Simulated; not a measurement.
# UB3LYP/STO-3G run of CH4N (methyl amino radical)

What is the electronic atomisation energy of CH4N (methyl amino radical) at UB3LYP/STO-3G? 

Program for the calculation: unnamed code.

43 further runs of the same task are left out: 43 set aside as unsound or not needed.

### Step 1. Starting point

CH4N: 6 atoms, total charge 0, spin state doublet. SMILES: `C[NH]`. Geometry: relaxed at PBE0-D4/def2-TZVP.

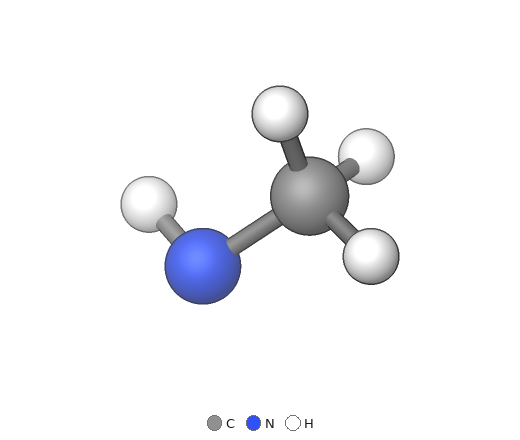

Viewed from a chosen angle; carbon grey, nitrogen blue, hydrogen white.

### Step 2. A single-point energy at UB3LYP/STO-3G

Input file run.yaml:

```yaml
crystal:
  periodic: [false, false, false]
  atoms:
    - {symbol: C, position_ang: [-0.068100, -0.273300, -0.237300]}
    - {symbol: N, position_ang: [-0.284200, 0.423100, 0.992400]}
    - {symbol: H, position_ang: [-0.267300, 0.373500, -1.106000]}
    - {symbol: H, position_ang: [-0.712900, -1.151300, -0.303700]}
    - {symbol: H, position_ang: [0.978900, -0.597100, -0.342200]}
    - {symbol: H, position_ang: [0.353600, 1.225100, 0.996700]}
basis:
  gaussian: {orbitals: STO-3G}
magnetization: {spin_polarized: true, initial_magnetization: 1}
hamiltonian: {xc: {name: B3LYP}}
accuracy: high
```

Started as:

```sh
$ dft run run.yaml --threads 1 --pin off --max-ram 2610MiB --events-out events.jsonl --progress --plain --runs-dir runs
```

The log of the run:

```text
Warning: RAYON_NUM_THREADS=1 ignored (pool sized by the plan → 1); use --threads N
Functional definition: B3LYP
  name "B3LYP"
  parameter a0 = 0.2
  parameter ax = 0.72
  parameter ac = 0.81
  exchange = (1 - a0 - ax)*slater_x + ax*b88_x + a0*exact_x
  correlation = (1 - ac)*vwn_rpa_c + ac*lyp_c
231 factors; integrals over basis functions are off by at most 2.6e-8 eV
mean field evaluation 1: about -2556.7561 eV, gradient 8.4e0 eV
mean field evaluation 2: about -2557.0186 eV, gradient 7.0e0 eV
mean field evaluation 4: about -2557.3032 eV, gradient 2.7e-1 eV
mean field evaluation 8: about -2557.2802 eV, gradient 1.7e-3 eV
mean field evaluation 16: about -2557.2802 eV, gradient 1.4e-7 eV
mean field -2557.28017272 eV, -93.9783129606 hartree, gradient 5.0e-8 eV, S^2 0.752404; 0 other end points of the search recorded, 0 dependent functions left out
reference -2557.28019794 eV, -93.9783138876 hartree; 9, 8 occupied and 5, 6 virtual orbitals, 231 factors
Total energy: -2557.28019794 eV, -93.9783138876 hartree
```

It took 0.93 s on 1 thread of Intel Xeon 6975P-C (Granite Rapids), shared host; peak memory 0.15 GiB.

### Step 3. The C atom, same level

Input file input.yaml:

```yaml
crystal:
  periodic: [false, false, false]
  atoms:
    - {symbol: C, position_ang: [0.000000, 0.000000, 0.000000]}
basis:
  gaussian:
    orbitals: STO-3G
magnetization:
  spin_polarized: true
  initial_magnetization: 2
hamiltonian:
  xc: {name: B3LYP}
accuracy: high
```

Run the same way, it converges to -37.35240 Eh (log not shown).

### Step 4. The H atom

Input file in.yaml:

```yaml
crystal:
  periodic: [false, false, false]
  atoms:
    - symbol: H
      position_ang: [0.000000, 0.000000, 0.000000]
basis:
  gaussian:
    orbitals: STO-3G
accuracy: high
hamiltonian:
  xc: {name: B3LYP}
magnetization:
  spin_polarized: true
  initial_magnetization: 1
```

Run the same way, it converges to -0.46753 Eh (log not shown).

### Step 5. The N atom at the same level

Input file job.yaml:

```yaml
crystal:
  periodic: [false, false, false]
  atoms:
    - {symbol: "N", position_ang: [0.000000, 0.000000, 0.000000]}
basis:
  gaussian: {orbitals: STO-3G}
magnetization: {spin_polarized: true, initial_magnetization: 3}
hamiltonian: {xc: {name: B3LYP}}
accuracy: high
```

Run the same way, it converges to -53.88620 Eh (log not shown).

### Step 6. Outcome

At UB3LYP/STO-3G:

| quantity | value |
| --- | --- |
| molecule: total energy | -93.97831 Eh |
| molecule: ⟨S²⟩ | 0.752 |
| C atom: total energy | -37.35240 Eh |
| C atom: ⟨S²⟩ | 2.000 |
| H atom: total energy | -0.46753 Eh |
| H atom: ⟨S²⟩ | 0.750 |
| N atom: total energy | -53.88620 Eh |
| N atom: ⟨S²⟩ | 3.750 |
| electronic atomisation energy | 23.663 eV |

Taking the molecule apart into free atoms costs 23.66 eV (2283 kJ/mol), before zero-point energy and without spin-orbit coupling. In a minimal basis such a difference can be off by several eV, whatever the method.
